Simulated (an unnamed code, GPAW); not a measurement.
# A Rh chain with a Si atom on top of one atom: relaxation, then transmission at several levels, part 2 of 4

Wanted: T(E) of a Rh chain with a Si atom on top of one atom at a relaxed geometry in two programs, beside the unrelaxed structure.

GPAW 26.7.0 and the unnamed code; unnamed-code plane waves; relaxation of the junction with the lead ends held; PAW set soft_1 (the session's first sound run).

So far. Step 2 (Relaxation): The relaxation lowered the energy of the cell by 1.43 eV.

## 3. Plane-wave reference (PBE)

A plane-wave run comes first: its basis does not favour the atoms, so it serves as the reference for the orbital bases.

This step: unnamed-code plane waves; Landauer transmission by layers, zero bias; PAW set soft_1 (unnamed code).

File input.yaml:

```yaml
crystal:
  lattice:
    - [9.0, 0.0, 0.0]
    - [0.0, 9.0, 0.0]
    - [0.0, 0.0, 39.1]
  atoms:
    - { symbol: Rh, position: [0.5, 0.5, 0.0294117647] }
    - { symbol: Rh, position: [0.5, 0.5, 0.0882352941] }
    - { symbol: Rh, position: [0.5, 0.5, 0.1470588235] }
    - { symbol: Rh, position: [0.5, 0.5, 0.2058823529] }
    - { symbol: Rh, position: [0.5, 0.5, 0.2647058824] }
    - { symbol: Rh, position: [0.5, 0.5, 0.3235294118] }
    - { symbol: Rh, position: [0.5138714688, 0.4822968852, 0.3828990273] }
    - { symbol: Rh, position: [0.4842173757, 0.5112449202, 0.4441279483] }
    - { symbol: Rh, position: [0.3334299871, 0.5005707017, 0.4996080001] }
    - { symbol: Si, position: [0.5771956385, 0.4977810547, 0.5000414302] }
    - { symbol: Rh, position: [0.4814231759, 0.5015808035, 0.5556552336] }
    - { symbol: Rh, position: [0.5185064988, 0.4940020687, 0.617013897] }
    - { symbol: Rh, position: [0.5, 0.5, 0.6764705882] }
    - { symbol: Rh, position: [0.5, 0.5, 0.7352941176] }
    - { symbol: Rh, position: [0.5, 0.5, 0.7941176471] }
    - { symbol: Rh, position: [0.5, 0.5, 0.8529411765] }
    - { symbol: Rh, position: [0.5, 0.5, 0.9117647059] }
    - { symbol: Rh, position: [0.5, 0.5, 0.9705882353] }
kpoints:
  mp_grid: { grid: [1, 1, 2] }
hamiltonian:
  xc: pbe
  pseudopotentials: { kind: paw, paw: { folder: soft_1 } }
scf:
  occupations: { method: fermi_dirac, width: 0.1 }
output:
  transmission:
    leads: [[0, 1]]
    e_range: [-2, 2]
    de: 0.025
    kmesh: [1, 1]
    reduced_basis: true
  write_potential: true
  write_density: true
  volumetric_format: npy
```

The run is started by

```
dft run input.yaml --threads 4 --pin off --max-ram 8192MiB --backend cpu --events-out ev --progress --plain --runs-dir out
```

Numbers of over 12 decimals in the logs are rounded to 6 here.

The log of the run:

```text
[...]
Crystal: 18 atoms, lattice volume = 3167.100 Å³
Basis set: ecut = 420 eV, 61855 PW (Γ)
Bands: 176, of which v1, the nominal top of the filled ones, is band 147 counted from 1 (146 counted from 0)
Symmetry: 1 space group operations
[...]
k-points: 2
[...]
SCF iter   1: F=—  HF=-109435.491240 eV  |F-HF|=—  |Δ(HF+E_count)|=         —  Δρ=2.48e-2  dr2=1.25e1  ethr=3.10e-3  ⟨swp⟩=7.0  Hψ=1351  notcnv=0
[...]
SCF iter  12: F=-109432.091244 eV  HF=-109432.091244 eV  |F-HF|=5.40e-8  |Δ(HF+E_count)|=   5.67e-8  Δρ=1.04e-6  dr2=7.36e-8  ethr=3.41e-11  ⟨swp⟩=12.0  Hψ=1019  notcnv=0
SCF 1 converged in 12 iterations: F = -109432.091244 eV  dr2 = 7.36e-8
[...]
transmission: 49 of 294 steps passed
transmission: 98 of 294 steps passed
[...]
transmission: 294 of 294 steps passed
WARN: The output density's exchange-correlation potential varies sharply where the density is thin. Do not read a vacuum level from v_tot or v_xc, or from such a field of the output density. On a cell that repeats whose density bears no net charge and no dipole along the vacuum's axis use v_es (v_loc + v_h of the components); under efield.dipole_correction with no amplitude use v_es + v_field, which holds any externa [...]
SCF converged after 12 iterations
Free energy (F): -109432.091244 eV
[...]
Internal energy: -109430.399940 eV  (E = F + TS)
E sigma→0 (E₀):  -109431.245592 eV
Entropy (-TS):   -1.691305 eV (-93.961 meV/atom)
Fermi energy:    -3.113734 eV
[...]
--- Band table (eV) ---
  k-point 0: bands = [... 143 lower, -3.2485, -3.2162, -3.2133, -3.1657, -3.1410, -3.0766, -3.0178, -2.9059, ... 25 higher]
  k-point 1: bands = [... 143 lower, -3.2440, -3.2250, -3.2123, -3.1934, -3.1427, -3.1239, -3.0557, -2.8879, ... 25 higher]
--- Transmission ---
  basis      : 717 plane waves across, 49 finite elements along
  points     : 1, standing for a mesh of 1 x 1
  filling    : by the input's occupations and mesh, since the crystals that have channels conduct as metals do. If one of these is a semiconductor, that mesh has misplaced its level
  energies   : 161 from -2.000000 to 2.000000 eV about the Fermi level, 0.025000 eV apart; the leads are filled to 0.000000 eV, and channels, transmission and decay are at 0.000000 eV
  crystal 0  : Rh1, at the sites [0, 1], period 2.3000 Å, over 27.60 Å; its Hamiltonian steps by up to 2.3 meV
    offset         : up to 0.0000 Å between an atom of the period and one for which it stands
    filled         : 70.4 meV over the level at which it is neutral
    channels       : 4.000000e0 a spin
    conductance    : 3.8887e14 S/m² at 300 K; may be off by some 0.0 % by where its bands' edges are placed, 15.1 % from the distance to neutral
  junction   : crystal 0 to crystal 0, 0.70 to 37.50 Å
    transmission   : 2.232589e0 a spin
    error estimate : 2.520896e-4 a spin from the reduction of the transverse basis, at the most 4.628511e-3 at -0.175000 eV
    conductance    : 2.1270e14 S/m² at 300 K (2.1256e14 on every other energy)
    error estimate : 0.1 % from the energy spacing and 0.0 % from band edges of the leads and from resonances (wavevectors taken as independent; lower de), 0.0 % from the reduction of the transverse basis, 0.5 % from the steps of its leads' Hamiltonians or their offsets (lay more layers), 3.8 % from the distance to neutral
    resistance     : 2.1299e-3 Ω µm² beyond half of each lead's own
```

It took 83 s on 4 threads of Intel Xeon 6975P-C (Granite Rapids), shared host; peak memory 5 GiB.

In the SCF lines HF is the Harris–Foulkes energy and dr2 the Hartree energy of the density residual, in eV; the loop may stop once dr2 is under the threshold and the program's other checks hold. Hψ counts applications of the Hamiltonian.

Numbers from this step:

- free energy: -109432.0912 eV
- lead level: 0 eV from the Fermi level
- transmission at the Fermi level (one spin): 2.233
- open channels of the lead at the Fermi level (one spin): 4
- step of the potential along the lead: 2.3 meV
- offset of the lead: 0 Å
- filling of the lead less its bulk value, in size: 70.4 meV
- conductance: 2.224 G₀

One spin. The transmission, zone mean by energy, zero at the Fermi level:

```csv
energy (eV),"transmission, zone mean"
-2.0000,1.47
-1.7500,1.23
-1.5000,0.942
-1.2500,0.753
-1.0000,2.61
-0.7500,2.71
-0.5000,2.78
-0.2500,2.94
-0.1750,2.95
0.0000,2.23
0.0750,2.27
0.2500,2.18
0.5000,2.09
0.7500,2.05
1.0000,1.42
1.2500,0.995
1.5000,0.981
1.7500,0.938
2.0000,0.902
```

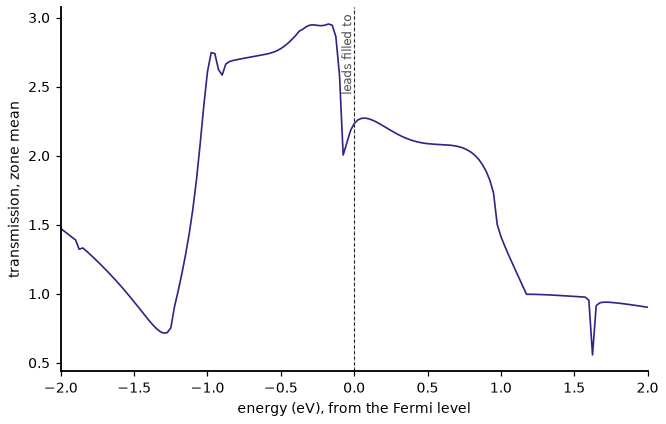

Transmission, zone mean, plotted against energy.

One spin. Open channels, zone mean against energy, zero at the Fermi level:

```csv
energy (eV),"open channels, zone mean"
-2.000,3
-1.500,3
-1.000,5
-0.500,6
0.000,4
0.500,4
1.000,3
1.500,1
2.000,1
```

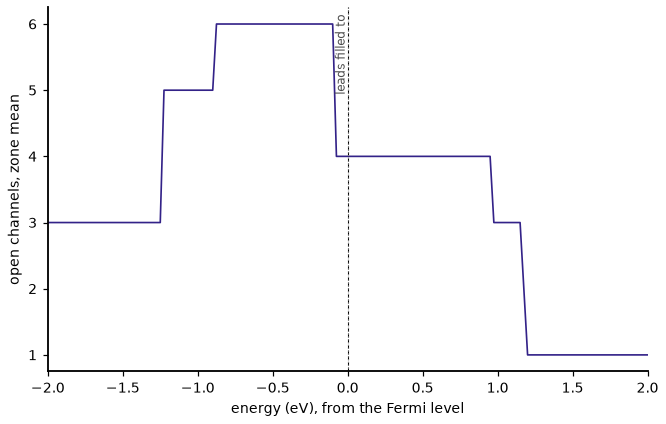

Open channels, zone mean, plotted against energy.

Crystal 0, spin -, k parallel (0, 0); distinct values, listed up to 1.5 1/Å. Table of Im kz of the slowest decaying states by energy, zero at the Fermi level:

```csv
energy (eV),decay 1 (Å⁻¹),decay 2 (Å⁻¹),decay 3 (Å⁻¹),decay 4 (Å⁻¹)
-2.0000,0.593,0.686,0.687,1.31
-1.7500,0.522,0.572,0.573,1.29
-1.5000,0.415,0.416,0.439,1.26
-1.2500,0.0364,0.0444,0.337,1.23
-1.0000,0.184,1.21,1.21,1.25
-0.7500,1.18,1.18,1.22,1.33
-0.5000,1.15,1.15,1.20,1.31
-0.2500,1.13,1.13,1.17,1.28
0.0000,0.223,0.223,1.10,1.14
0.2500,0.421,0.421,1.07,1.11
0.5000,0.536,0.536,1.04,1.04
0.7500,0.620,1.01,1.01,1.05
1.0000,0.0637,0.685,0.980,0.980
1.2500,0.0675,0.0686,0.205,0.739
1.5000,0.133,0.134,0.281,0.784
1.7500,0.165,0.165,0.337,0.823
2.0000,0.181,0.181,0.383,0.856
```

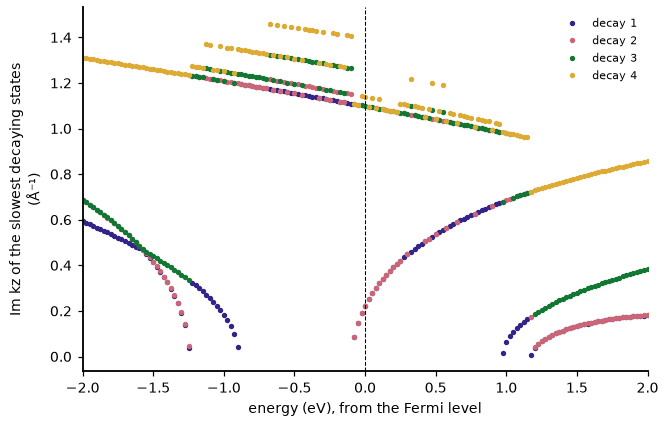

Im kz of the slowest decaying states against energy.

Crystal 0, spin -, k parallel (0, 0). Table of Re kz of states that move upwards by energy, zero at the Fermi level:

```csv
energy (eV),channel 1 (Å⁻¹),channel 2 (Å⁻¹),channel 3 (Å⁻¹),channel 4 (Å⁻¹),channel 5 (Å⁻¹),channel 6 (Å⁻¹)
-2.000,-0.719,-0.719,0.679,-,-,-
-1.500,-0.617,-0.617,0.742,-,-,-
-1.000,-0.522,-0.522,0.436,0.436,0.808,-
-0.500,-0.429,-0.429,0.352,0.832,0.832,0.883
0.000,-0.336,-0.335,0.526,0.973,-,-
0.500,-0.236,-0.236,0.647,1.09,-,-
1.000,-0.110,-0.110,0.740,-,-,-
1.500,0.816,-,-,-,-,-
2.000,0.880,-,-,-,-,-
```

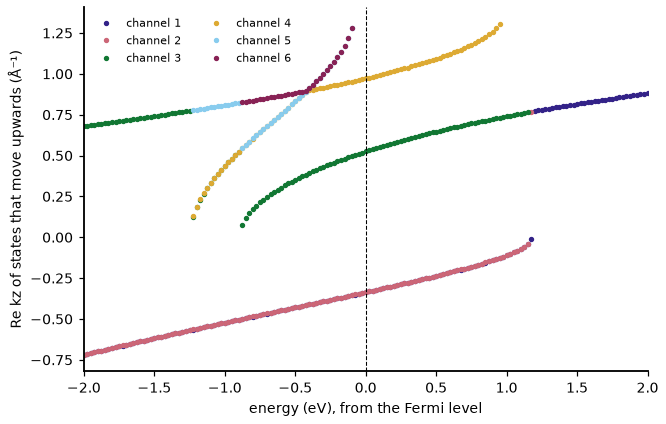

Re kz of states that move upwards, plotted against energy.

The electrostatic potential energy of an electron (with the applied field's), less the Fermi level, planar mean oscillates, so the rows of the table below give means over windows of 2.32 Å about each position, cut where the curve ends. Its first 14 maxima inside the range that stand out by 2 % of the span (Å: eV): 2.3: 4.89, 4.6: 4.89, 7.0: 4.88, 9.3: 4.87, 11.4: 4.85, 13.8: 4.84, 16.2: 4.72, 18.4: 4.25, 20.7: 4.26, 22.9: 4.73, 25.3: 4.85, 27.7: 4.85, 29.8: 4.87, 32.1: 4.88. Its first 14 minima: 1.2: 3.07, 3.5: 3.07, 5.8: 3.07, 8.1: 3.07, 10.3: 3.06, 12.6: 3.04, 14.9: 2.95, 17.4: 2.81, 19.6: 1.18, 21.7: 2.81, 24.2: 2.96, 26.5: 3.04, 28.8: 3.06, 31.0: 3.07.

Electrostatic potential energy of an electron (with the applied field's), less the Fermi level, planar mean against z; means over each step:

```csv
z (Å),"electrostatic potential energy of an electron (with the applied field's), less the Fermi level, planar mean (eV)"
1.16,3.99
3.48,3.99
5.80,3.99
8.12,3.99
10.44,3.97
12.76,3.95
15.08,3.87
17.40,3.67
19.72,2.66
22.04,3.75
24.36,3.89
26.68,3.96
29.00,3.97
31.32,3.99
33.64,3.99
35.96,3.99
38.28,3.78
```

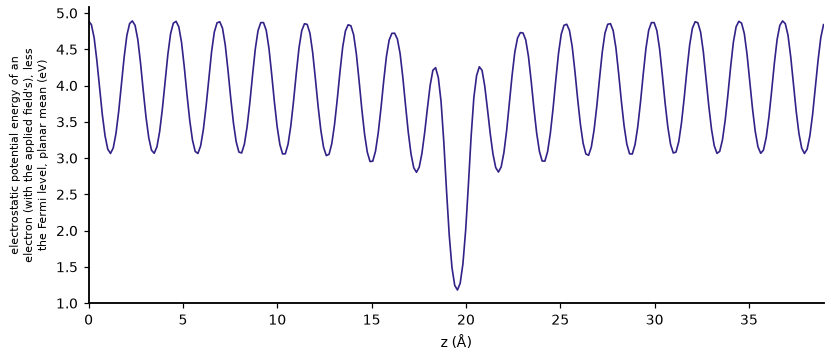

Electrostatic potential energy of an electron (with the applied field's), less the Fermi level, planar mean against z.

The valence density, planar mean oscillates, so the rows of the table below give means over windows of 2.32 Å about each position, cut where the curve ends. Its first 14 maxima inside the range that stand out by 2 % of the span (Å: e/Å³): 1.2: 0.199, 3.5: 0.199, 5.8: 0.198, 8.1: 0.197, 10.3: 0.196, 12.6: 0.198, 14.9: 0.197, 17.4: 0.199, 19.6: 0.218, 21.7: 0.199, 24.2: 0.196, 26.5: 0.198, 28.8: 0.196, 31.0: 0.197. Its first 14 minima: 2.3: 0.0219, 4.6: 0.0220, 7.0: 0.0221, 9.3: 0.0223, 11.4: 0.0222, 13.8: 0.0216, 16.2: 0.0190, 18.4: 0.0349, 20.7: 0.0345, 22.9: 0.0188, 25.3: 0.0215, 27.7: 0.0222, 29.8: 0.0223, 32.1: 0.0221.

Table of valence density, planar mean by z; means over each step:

```csv
z (Å),"valence density, planar mean (e/Å³)"
1.16,0.0907
3.48,0.0907
5.80,0.0907
8.12,0.0907
10.44,0.0907
12.76,0.0906
15.08,0.0901
17.40,0.0936
19.72,0.110
22.04,0.0910
24.36,0.0904
26.68,0.0907
29.00,0.0907
31.32,0.0908
33.64,0.0907
35.96,0.0908
38.28,0.108
```

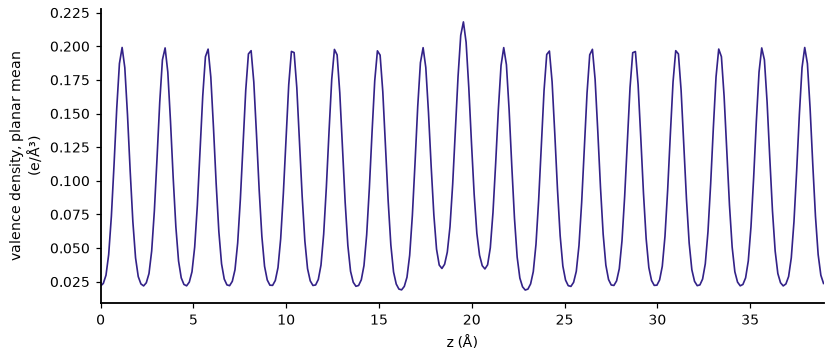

Valence density, planar mean against z.

T at the Fermi level is 2.23 of 4 open channels a spin.

## 4. Double-zeta polarised basis

Localised orbitals split the wire into layers that couple to their neighbours alone, which is what the Green's function method needs; double zeta with polarisation is the usual level for numbers.

This step: GPAW LCAO, PAW setups; Landauer transmission from Green's functions with principal layers (ASE), zero bias (GPAW 26.7.0).

File run.py:

```python
import json
import numpy as np
from ase import Atoms
from ase.transport.calculators import TransportCalculator
from gpaw import GPAW, FermiDirac
from gpaw.lcao.tools import get_lcao_hamiltonian
from scipy.linalg import eigh

# The junction with lead layers at both ends, along the third cell vector
device = Atoms(
    ['Rh', 'Rh', 'Rh', 'Rh', 'Rh', 'Rh', 'Rh', 'Rh', 'Rh', 'Si', 'Rh', 'Rh', 'Rh', 'Rh', 'Rh', 'Rh', 'Rh', 'Rh'],
    positions=[
        [4.50000, 4.50000, 1.15000],
        [4.50000, 4.50000, 3.45000],
        [4.50000, 4.50000, 5.75000],
        [4.50000, 4.50000, 8.05000],
        [4.50000, 4.50000, 10.35000],
        [4.50000, 4.50000, 12.65000],
        [4.62484, 4.34067, 14.97135],
        [4.35796, 4.60120, 17.36540],
        [3.00087, 4.50514, 19.53467],
        [5.19476, 4.48003, 19.55162],
        [4.33281, 4.51423, 21.72612],
        [4.66656, 4.44602, 24.12524],
        [4.50000, 4.50000, 26.45000],
        [4.50000, 4.50000, 28.75000],
        [4.50000, 4.50000, 31.05000],
        [4.50000, 4.50000, 33.35000],
        [4.50000, 4.50000, 35.65000],
        [4.50000, 4.50000, 37.95000]],
    cell=[[9.0, 0.0, 0.0], [0.0, 9.0, 0.0], [0.0, 0.0, 39.1]],
    pbc=True)

# One principal layer of the lead: the first 5 atoms of the device
lead = Atoms(
    ['Rh', 'Rh', 'Rh', 'Rh', 'Rh'],
    positions=[
        [4.50000, 4.50000, 1.15000],
        [4.50000, 4.50000, 3.45000],
        [4.50000, 4.50000, 5.75000],
        [4.50000, 4.50000, 8.05000],
        [4.50000, 4.50000, 10.35000]],
    cell=[[9.0, 0.0, 0.0], [0.0, 9.0, 0.0], [0.0, 0.0, 11.5]],
    pbc=True)

settings = dict(mode='lcao', basis='dzp', xc='PBE', h=0.2,
                occupations=FermiDirac(0.1), maxiter=250,
                mixer=dict(beta=0.1, nmaxold=8, weight=100.0),
                convergence=dict(density=0.0001))
energies = np.arange(-2, 2 + 1e-9, 0.025)
eta = 0.0001
n1, n2 = 1, 1
# k and -k transmit alike, so half of the mesh across the current serves
mesh = [(i, j) for i in range(n1) for j in range(n2) if (i, j) <= (-i % n1, -j % n2)]
weights = np.array([1 if (i, j) == (-i % n1, -j % n2) else 2 for i, j in mesh]) / (n1 * n2)

# [... helper functions left out ...]
fermi_lead = ground_state(lead, (1, 1, 10), 'lead.txt')
fermi_device = ground_state(device, (1, 1, 2), 'device.txt')
# [... loop over the mesh left out, but for ...]
        # Shift the lead onto the potential of the device's first layer
        shift = ((H[:, 0, 0] - H0[:, 0, 0]) / S0[0, 0]).real.mean()
# [...]
kT = 8.617333e-5 * 300
bias = [0.1, 0.2, 0.5, 1.0, 1.5, 2.0]
# [... integrals and printing left out ...]
```

The run is started by

```
OMP_NUM_THREADS=1 OPENBLAS_NUM_THREADS=1 python run.py
```

The log of the run:

```text
basis functions: device 472, principal layer 135
Fermi level: lead -3.7264 eV, device -3.6118 eV; lead shifted by 0.0006 eV
largest coupling past the next layer 2.07e-04 eV, largest misfit of the first layer 0.065 eV
  E-E_F (eV)   T (one spin)  [channel counts left out]
    -2.000    1.4959e+00
    -1.975    1.4775e+00
    -1.950    1.4582e+00
    -1.925    1.4381e+00
    -1.900    1.4173e+00
    -1.875    1.3958e+00
    -1.850    1.3739e+00
    -1.825    1.3514e+00
    -1.800    1.3286e+00
    -1.775    1.3053e+00
    -1.750    1.2816e+00
    -1.725    1.2575e+00
    -1.700    1.2330e+00
    -1.675    1.2080e+00
    -1.650    1.1826e+00
    -1.625    1.1567e+00
[...]
1.825    9.1956e-01
     1.850    9.1576e-01
     1.875    9.1183e-01
     1.900    9.0778e-01
     1.925    9.0362e-01
     1.950    8.9935e-01
     1.975    8.9497e-01
     2.000    8.9049e-01
conductance at 300 K: 2.2622 G0 a cell; thermopower 5.454 uV/K
current from the zero-bias T(E) at 0.1 V: 17.81 uA
current from the zero-bias T(E) at 0.2 V: 36.906 uA
current from the zero-bias T(E) at 0.5 V: 98.062 uA
current from the zero-bias T(E) at 1.0 V: 195.49 uA
current from the zero-bias T(E) at 1.5 V: 287.98 uA
current from the zero-bias T(E) at 2.0 V: 367.52 uA
```

This step gave:

```
conductance                                    : 2.262 G₀
largest coupling past the next principal layer : 2.07e-4 eV
largest misfit of the first principal layer    : 0.06515 eV
shift that aligns the lead                     : 5.59e-4 eV
basis functions of the junction                : 472
basis functions of a principal layer           : 135
transmission at the Fermi level (one spin)     : 2.184
```

One spin. Table of transmission, zone mean by energy, zero at the Fermi level:

```csv
energy (eV),"transmission, zone mean"
-2.0000,1.50
-1.7500,1.28
-1.5000,1.02
-1.2500,0.704
-1.0000,1.47
-0.7500,2.63
-0.5000,2.78
-0.2500,3.03
-0.1500,3.09
0.0000,2.18
0.0750,2.30
0.2500,2.21
0.5000,2.09
0.7500,2.03
1.0000,1.24
1.2500,0.992
1.5000,0.976
1.7500,0.930
2.0000,0.890
```

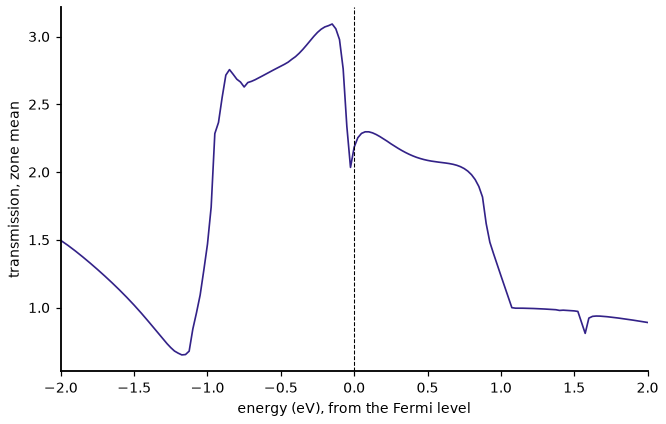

Transmission, zone mean against energy.

Not self-consistent under bias; the bias window is split evenly. Current through one cell, from the zero-bias transmission against bias:

```csv
bias (V),"current through one cell, from the zero-bias transmission (μA)"
0.100,17.8
0.200,36.9
0.500,98.1
1.000,195
1.500,288
2.000,368
```

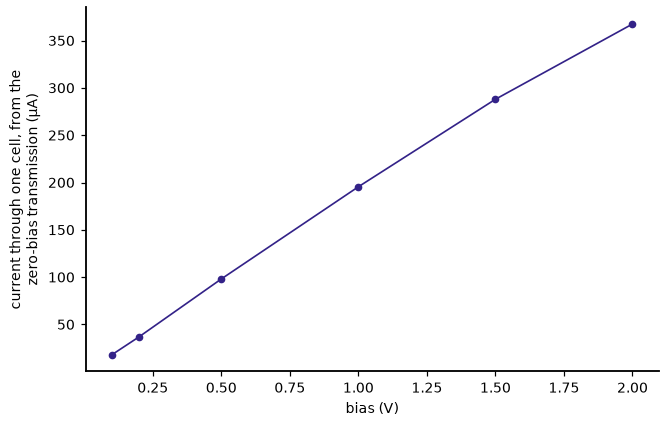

Current through one cell, from the zero-bias transmission, plotted against bias.

Transmission of the three most open eigenchannels against energy, zero at the Fermi level:

```csv
energy (eV),channel 1,channel 2,channel 3
-2.000,0.836,0.651,0.00912
-1.500,0.675,0.340,0.00271
-1.000,0.784,0.366,0.139
-0.500,0.982,0.934,0.646
0.000,0.883,0.765,0.528
0.500,0.930,0.869,0.279
1.000,0.995,0.206,0.0364
1.500,0.976,4.1e-6,2.9e-12
2.000,0.890,4.2e-6,0
```

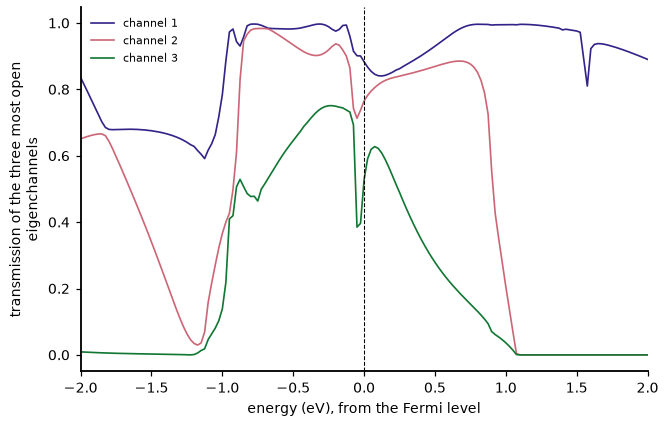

Transmission of the three most open eigenchannels against energy.

At the Fermi level T is 2.18 against 2.23 in plane waves. Couplings past the next layer reach 2.1e-4 eV, small enough to drop; the matrix elements of the cell's first layer differ from the bulk lead's by up to 0.065 eV. That layer keeps its own values in the calculation, and only beyond it is the lead taken as perfect. The Fermi levels of lead and junction count from different zeros of potential, one for each periodic cell; with both set to zero, the small remaining shift is what aligns them. By hand: G = 2.262 × 77.48 μS = 175 μS, a resistance of 5.71 kΩ; at 0.1 V a linear junction would pass 17.5 μA, and the integral over the bias window gives 17.8 μA.

(Continued in part 3 of 4.)

[Logs are printed without paths, hosts, clocks, repeated set-up lines and the standing remarks that a program may print on its own settings, such as how far it seeks lower states.]

[Hosts, paths, dates, database ids (printed as entryN), source tags and the programs' standing remarks are cut or masked in the printed files.]
